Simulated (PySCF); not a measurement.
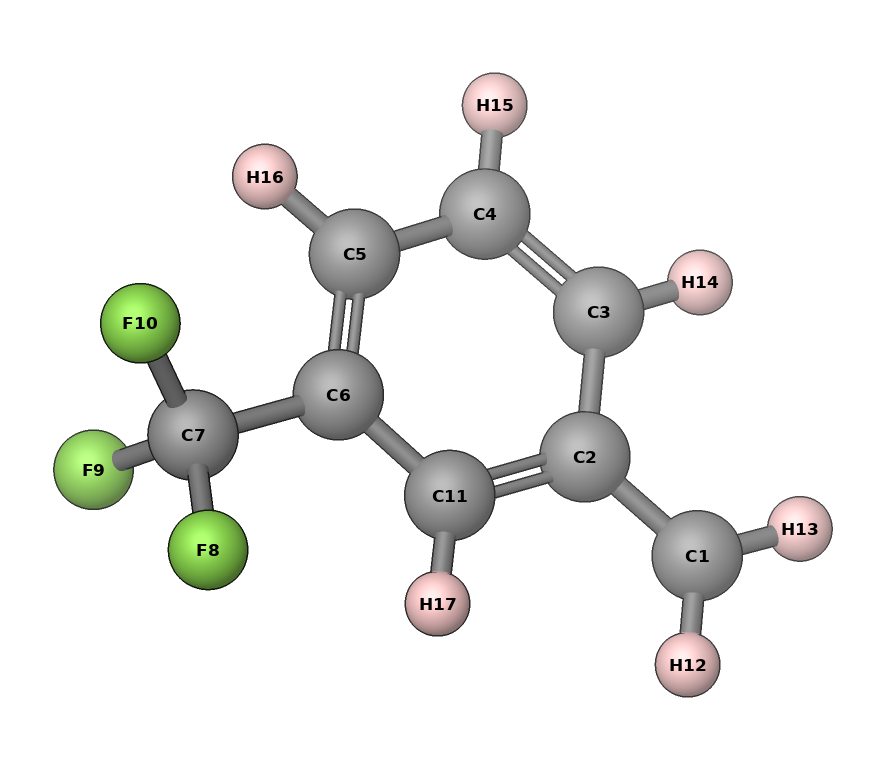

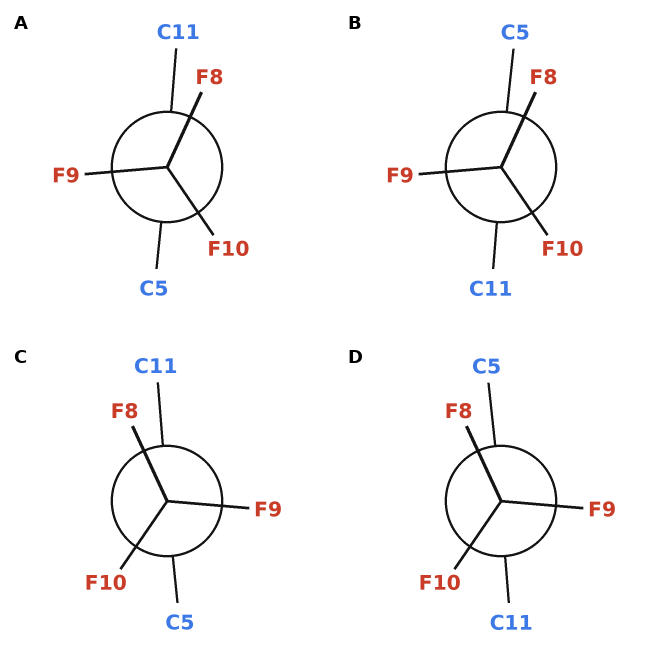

Atoms fade into the background with distance from the viewer. Bonds that would overlap in a projection are set slightly apart. Charge +1, singlet. The geometry was computed by an optimisation with GFN2-xTB. No frequency run is at hand to confirm it as a minimum.

Q: Which Newman projection shows the view along C7–C6, with C7 in front?

A: C. The torsion angle F8–C7–C6–C5 is −161°, antiperiplanar (anti).

Time and hardware: the PBE0/pcSseg-1 NMR shielding run behind this (17 atoms in its input) took 42 s of wall time on one thread (processor not recorded).
